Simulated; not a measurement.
## Single-point calculation of TaN

System: TaN (P-3m1, 14 atoms in the cell).
Method: DFT PBE, scalar-relativistic, plane waves, PAW, no spin polarisation.

The structure was built on a prototype by a generator; it need not be a known phase. It belongs to a series of runs on one base structure; here: stacking ABABCAB, relaxed, on a denser mesh.

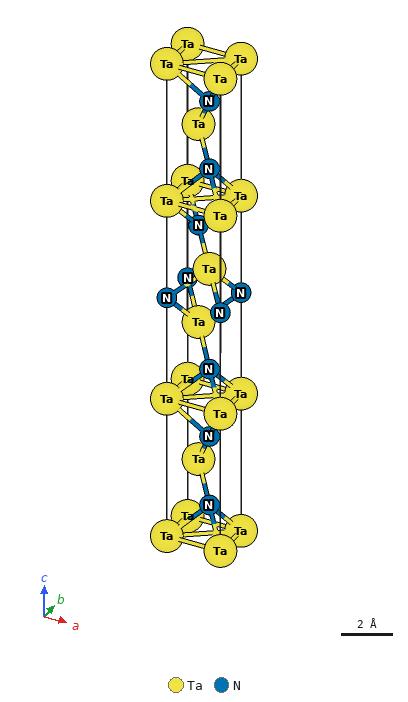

**Figure 1.** The input geometry (ball-and-stick view of the cell of the calculation, seen slightly off an axis).

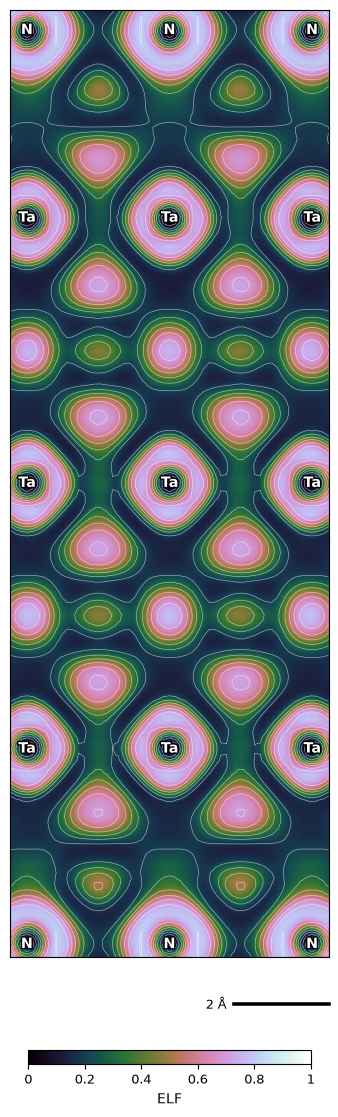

**Figure 2.** Electron localisation function on the (100) plane of the conventional cell. Atoms in the plane: Ta and N. Ta–Ta (3.01 Å): the ELF is about 0.30 at the midpoint (no shared electron pair). The strong features right at Ta lie inside the PAW spheres (semicore, d or f shells) and say nothing about bonding. In a PAW calculation such maps are meaningful between the atoms, not at the nuclei.

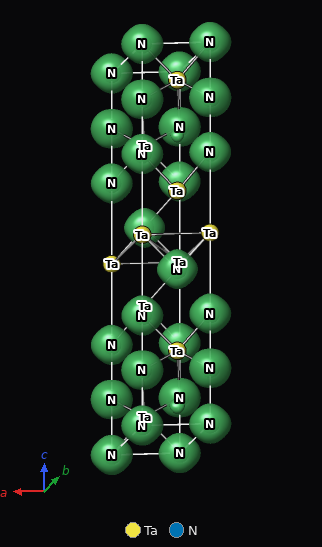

**Figure 3.** Isosurface of the electron localisation function at 0.65 (green), seen at an oblique angle. Only the valence region is drawn (cores and ρ < 0.01 e/Å³ removed). Sticks mark near contacts. The outline is the cell set on symmetry axes. Profiles from the grid: Ta–N (2.17 Å): the ELF is about 0.15 at the midpoint (a polar contact without a shared pair, in a metal). Ta–Ta (3.01 Å): the ELF is about 0.30 at the midpoint (no shared electron pair).

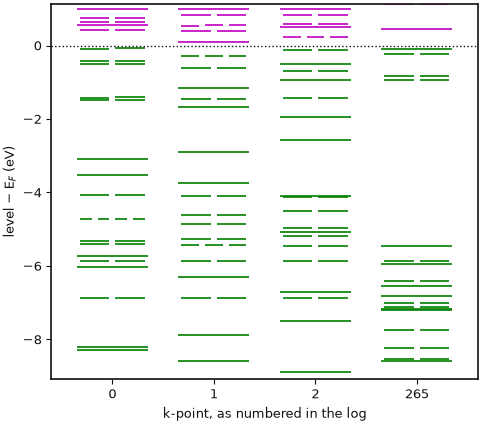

**Figure 4.** Kohn–Sham levels near the Fermi level (dotted) at the few k-points that the log prints; levels within 0.02 eV of each other stand side by side. The system is metallic on the full mesh.

The input that produced these results follows, with the program's output.

**The input**
```yaml
crystal:
  lattice:
    - [3.0056310339, 0.0, 0.0]
    - [-1.502815517, 2.6029528297, 0.0]
    - [0.0, 0.0, 19.2666614096]
  atoms:
    - { symbol: Ta, position: [0.0, 0.0, -0.0011612732] }
    - { symbol: "N", position: [0.6666666667, 0.3333333333, 0.0714285714] }
    - { symbol: Ta, position: [0.3333333333, 0.6666666667, 0.1440184161] }
    - { symbol: "N", position: [0.6666666667, 0.3333333333, 0.2165350862] }
    - { symbol: Ta, position: [0.0, 0.0, 0.2894916506] }
    - { symbol: "N", position: [0.6666666667, 0.3333333333, 0.3593609815] }
    - { symbol: Ta, position: [0.3333333333, 0.6666666667, 0.4341789865] }
    - { symbol: "N", position: [0.0, 0.0, 0.503380754] }
    - { symbol: Ta, position: [0.6666666667, 0.3333333333, 0.5714285714] }
    - { symbol: "N", position: [0.3333333333, 0.6666666667, 0.6394763889] }
    - { symbol: Ta, position: [0.0, 0.0, 0.7086781564] }
    - { symbol: "N", position: [0.6666666667, 0.3333333333, 0.7834961613] }
    - { symbol: Ta, position: [0.3333333333, 0.6666666667, 0.8533654923] }
    - { symbol: "N", position: [0.6666666667, 0.3333333333, 0.9263220566] }
basis:
  ecutwfc: 420
kpoints:
  mp_grid: { grid: [21, 21, 6] }
hamiltonian:
  xc: pbe
scf:
  occupations: { method: gaussian, width: 0.1 }
output:
  forces: true
  stress: true
  eigenvalues: true
  write_density: true
  write_potential: true
  elf: true
  volumetric_format: npy
```

Command:
```bash
dft run input.yaml --threads 1 --pin off --max-ram 2560MiB --backend cpu --events-out ev --progress --plain --runs-dir out
```

**Log**
```
Engine: dft, aarch64-unknown-linux-gnu
Pseudopotentials: kind: paw
Pseudopotential: Ta, paw, valence charge 13, recommended cutoff 420 eV (normal), Ta.paw
Pseudopotential: N, paw, valence charge 5, recommended cutoff 420 eV (normal), N.paw
Functional definition: PBE
  parameter kappa = 0.804
  parameter beta = 0.06672455060314922
  exchange = pbe_x(kappa = kappa, mu = beta*pi^2/3)
  correlation = pbe_c(beta = beta)
Crystal: 14 atoms, lattice volume = 150.733 Å³
Basis set: ecut = 420 eV, 2861 PW (Γ), exchange–correlation on 48×48×270 points (8 copies of the dense FFT grid, shifted against one another)
Bands: 77, of which v1, the nominal top of the filled ones, is band 63 counted from 1 (62 counted from 0)
Symmetry: 12 space group operations
Space group: P-3m1 (ITA 164), of the structure as read, at distance tolerance 5.3e-5 Å
k-points: 266 of 2646
Non-local potential: Ta, projectors of the file, l = 0: 3, l = 1: 2, l = 2: 2, l = 3: 1
Non-local potential: N, projectors of the file, l = 0: 2, l = 1: 2, l = 2: 1
PAW form: soft (Blöchl's): semilocal exchange-correlation on the pseudo side does not see the compensation charge
PAW one-centre angular grid: Ta, 590 points (default); XC on 64 Gauss nodes
PAW one-centre angular grid: N, 110 points (default); XC on 64 Gauss nodes
Initial density: superposition of atomic densities (neutral atoms: chi_scale 0, normalization atom), corrected by the library's trained network
Initial wavefunctions: pseudopotential atomic-orbital guess
Functional: x = pbe(κ = 0.804, μ = 0.2195149727645171), c = pbe(β = 0.06672455060314922)
SCF iter   1: F=—  HF=-72226.831684 eV  |F-HF|=—  |Δ(HF+E_count)|=         —  Δρ=8.32e-3  dr2=8.20e-2  ethr=1.77e-3  ⟨swp⟩=5.1  Hψ=78150  notcnv=0
preconditioner: auto → Kerker (q_TF=auto, 2.648 Å⁻¹)  [metal: Δε(μ)=0.005 eV  Ē_g=9.722 eV  σ=0.100 eV  W_gap=0.03  n_scr=58 (ndim 8)  ℏωp=25.3 eV  f_vac=0.000  D(μ)=3.12/eV (n_scr^D=10)]
SCF iter   2: F=—  HF=-72226.823891 eV  |F-HF|=—  |Δ(HF+E_count)|=   7.79e-3  Δρ=4.97e-3  dr2=3.33e-2  ethr=6.50e-5  ⟨swp⟩=1.1  Hψ=23712  notcnv=0  defer=1
SCF iter   3: F=—  HF=-72226.818128 eV  |F-HF|=—  |Δ(HF+E_count)|=   5.76e-3  Δρ=8.02e-4  dr2=8.02e-3  ethr=2.64e-5  ⟨swp⟩=2.0  Hψ=26227  notcnv=0  defer=1
SCF iter   4: F=—  HF=-72226.817689 eV  |F-HF|=—  |Δ(HF+E_count)|=   4.40e-4  Δρ=4.41e-4  dr2=2.29e-3  ethr=6.37e-6  ⟨swp⟩=1.5  Hψ=19488  notcnv=0  defer=1
SCF iter   5: F=—  HF=-72226.817564 eV  |F-HF|=—  |Δ(HF+E_count)|=   1.25e-4  Δρ=1.65e-4  dr2=1.93e-4  ethr=1.82e-6  ⟨swp⟩=1.9  Hψ=19803  notcnv=0  defer=1
SCF iter   6: F=—  HF=-72226.817559 eV  |F-HF|=—  |Δ(HF+E_count)|=   4.40e-6  Δρ=6.53e-5  dr2=1.84e-5  ethr=1.53e-7  ⟨swp⟩=1.9  Hψ=21327  notcnv=0  defer=1
SCF iter   7: F=—  HF=-72226.817722 eV  |F-HF|=—  |Δ(HF+E_count)|=   1.62e-4  Δρ=1.63e-5  dr2=2.17e-6  ethr=1.46e-8  ⟨swp⟩=1.9  Hψ=22761  notcnv=0  defer=7
SCF iter   8: F=—  HF=-72226.817722 eV  |F-HF|=—  |Δ(HF+E_count)|=   1.58e-7  Δρ=6.83e-6  dr2=3.43e-7  ethr=1.72e-9  ⟨swp⟩=2.0  Hψ=26193  notcnv=0  defer=7
SCF iter   9: F=-72226.817722 eV  HF=-72226.817722 eV  |F-HF|=2.83e-8  |Δ(HF+E_count)|=   3.70e-8  Δρ=2.56e-6  dr2=3.26e-8  ethr=7.94e-11  ⟨swp⟩=14.9  Hψ=138078  notcnv=0
SCF 1 converged in 9 iterations: F = -72226.817722 eV  dr2 = 3.26e-8
  greatest PAW one-centre occupation: 0.999 electrons in one spin orbital (limit 2), on the Ta atom at site 8 (counted from 0), in its partial waves of l = 0
SCF converged after 9 iterations
Free energy (F): -72226.817722 eV
Harris-Foulkes:  -72226.817722 eV  (|F-HF|=2.83e-8)
Internal energy: -72226.801826 eV  (E = F + TS)
E sigma→0 (E₀):  -72226.809774 eV
Entropy (-TS):   -0.015896 eV (-1.135 meV/atom)
Fermi energy:    21.148689 eV
--- Per-component energies (eV) ---
  E_band       = -348.101770
  E_kinetic    = 3501.259188
  E_local      = -4218.959981  (includes V_loc(G=0)·N_el)
  E_nonlocal   = 418.078978
  E_hartree    = 1428.456038
  E_xc         = -1959.757384
  E_vxc        = -1976.950741  (∫ρ·V_xc dr)
  E_paw        = -59669.633194  (= ΣΔE_a)
  E_vpaw       = -928.441876  (= ΣTr[D̂ρ^β])
  E_aug_tail   = 0.001649  (compensation charges beyond the density's cutoff)
  E_ewald      = -11726.247120
  E_smearing   = -0.015896  (= −TS)
  E_closure    = -0.000000  (closes the sum)
  Σ components = -72226.817722   (vs F -72226.817722, Δ=0.00e0)
--- Forces (eV/Å), atoms counted from 1 ---
  atom   1  Ta    -0.00000000     0.00000000    -0.00273414
  atom   2  N      0.00000000    -0.00000000     0.00000000
  atom   3  Ta     0.00000000    -0.00000000     0.00273414
  atom   4  N     -0.00000000     0.00000000    -0.00448542
  atom   5  Ta    -0.00000000     0.00000000    -0.01208421
  atom   6  N      0.00000000     0.00000000     0.02528576
  atom   7  Ta    -0.00000000     0.00000000     0.01166509
  atom   8  N      0.00000000    -0.00000000    -0.03561526
  atom   9  Ta     0.00000000     0.00000000     0.00000000
  atom  10  N     -0.00000000     0.00000000     0.03561526
  atom  11  Ta     0.00000000    -0.00000000    -0.01166509
  atom  12  N     -0.00000000    -0.00000000    -0.02528576
  atom  13  Ta     0.00000000    -0.00000000     0.01208421
  atom  14  N      0.00000000    -0.00000000     0.00448542
  max |Σ_I F_I| component: 4.63e-18 eV/Å
--- Stress (GPa, compression-positive) ---
       -0.056481       0.000000      -0.000000
        0.000000      -0.056481       0.000000
        0.000000       0.000000       0.224142
  P = ⅓ Tr σ = 0.0371 GPa (0.371 kbar)
--- Band table (eV; the first three rows and the last of 266) ---
  k-point 0: bands = ["-48.3461", "-48.1654", "-48.1640", "-48.0528", "-48.0525", "-48.0097", "-47.9967", "-15.3477", "-15.0922", "-14.9589", "-14.9313", "-14.6938", "-14.6831", "-14.5599", "-14.5599", "-14.5512", "-14.3625", "-14.3625", "-14.3605", "-14.3605", "-14.1828", "-14.1828", "-14.1826", "-14.1826", "-14.1320", "-14.1320", "-14.1169", "-14.1169", "2.4517", "3.0340", "3.1024", "4.0877", "4.0984", "5.0781", "5.3221", "11.0084", "11.4115", "12.8687", "12.9526", "14.2803", "14.2803", "15.1290", "15.2847", "15.2847", "15.4244", "15.7512", "15.7512", "15.8311", "15.8311", "16.4168", "16.4168", "16.4270", "16.4270", "17.0812", "17.0812", "17.6270", "18.0523", "19.6769", "19.6769", "19.7322", "19.7395", "20.6478", "20.6478", "20.7343", "20.7343", "21.0533", "21.0704", "21.5724", "21.5724", "21.7075", "21.7974", "21.7974", "21.8877", "21.8877", "22.1318", "22.3703", "22.3870"]
  k-point 1: bands = ["-48.3461", "-48.1654", "-48.1639", "-48.0528", "-48.0525", "-48.0097", "-47.9967", "-15.3478", "-15.0874", "-14.9870", "-14.9003", "-14.7269", "-14.6550", "-14.5599", "-14.5599", "-14.5538", "-14.3625", "-14.3625", "-14.3605", "-14.3605", "-14.1828", "-14.1828", "-14.1826", "-14.1826", "-14.1320", "-14.1320", "-14.1169", "-14.1169", "2.4552", "2.9593", "3.2033", "3.8973", "4.2894", "5.0151", "5.3552", "10.9707", "11.4961", "12.5651", "13.2759", "14.2803", "14.2803", "14.8383", "15.2847", "15.2847", "15.7115", "15.7279", "15.7279", "15.8730", "15.8730", "16.2956", "16.2956", "16.5437", "16.5437", "17.0661", "17.0661", "17.4051", "18.2629", "19.4770", "19.6878", "19.6878", "19.9801", "20.5459", "20.5459", "20.8559", "20.8559", "20.8650", "21.2405", "21.5399", "21.5399", "21.6903", "21.7077", "21.7077", "21.9886", "21.9886", "22.1392", "22.3335", "22.3335"]
  k-point 2: bands = ["-48.3461", "-48.1654", "-48.1639", "-48.0528", "-48.0525", "-48.0097", "-47.9967", "-15.3481", "-15.0733", "-15.0212", "-14.8574", "-14.7680", "-14.6299", "-14.5603", "-14.5599", "-14.5599", "-14.3625", "-14.3625", "-14.3605", "-14.3605", "-14.1828", "-14.1828", "-14.1826", "-14.1826", "-14.1320", "-14.1320", "-14.1169", "-14.1169", "2.4627", "2.8920", "3.3508", "3.7083", "4.4759", "4.8848", "5.4007", "10.9155", "11.6898", "12.2488", "13.6530", "14.2804", "14.2804", "14.4412", "15.2847", "15.2847", "15.7019", "15.7019", "15.9536", "15.9536", "16.0846", "16.1739", "16.1739", "16.6442", "16.6442", "17.0302", "17.0302", "17.0628", "18.5846", "19.2001", "19.7111", "19.7111", "20.2132", "20.4472", "20.4472", "20.6563", "21.0219", "21.0219", "21.3884", "21.3884", "21.3906", "21.6412", "21.7362", "21.7362", "21.9800", "21.9800", "22.1544", "22.3610", "22.3610"]
  k-point 265: bands = ["-48.2787", "-48.1005", "-48.1005", "-47.9886", "-47.9886", "-47.9409", "-47.9409", "-15.1985", "-15.1985", "-15.0743", "-14.9481", "-14.9481", "-14.9478", "-14.8393", "-14.7982", "-14.7866", "-14.7866", "-14.7852", "-14.7330", "-14.7238", "-14.7238", "-14.6723", "-14.6604", "-14.6604", "-14.6057", "-14.6057", "-14.5334", "-14.5334", "4.3987", "4.3987", "4.8625", "4.9110", "5.0154", "5.1414", "5.2392", "12.5669", "12.6228", "12.6228", "12.9207", "12.9207", "13.4079", "13.4079", "13.9628", "13.9851", "14.0252", "14.0252", "14.1387", "14.1387", "14.3277", "14.6167", "14.7428", "14.7428", "15.1998", "15.2859", "15.2859", "15.6981", "20.2068", "20.2068", "20.3294", "20.3294", "20.9106", "20.9106", "21.0404", "21.6030", "22.2674", "22.2674", "23.1894", "23.2124", "23.2124", "23.2636", "23.2636", "23.5681", "23.5681", "23.8636", "24.7069", "24.7069", "24.7514"]
```

**Results in brief**

| quantity | value |
| --- | --- |
| outcome | converged |
| space group (tolerance 0.01 Å) | P-3m1 (164) |
| electrons treated | 126 |
| free energy | −72226.8177 eV |
| Fermi energy | 21.149 eV |
| gap on the k-point mesh | none (metallic) |
| pressure | 0.04 GPa |
| largest force (length of the vector) | 0.036 eV/Å |
| hardware | 1 thread of Arm Neoverse N1, 16 GiB of memory available, shared host |
| wall time | 7.2 min |
| peak memory | 1.9 GiB |

**Remarks**

Spin–orbit coupling is left out, which matters for Ta.
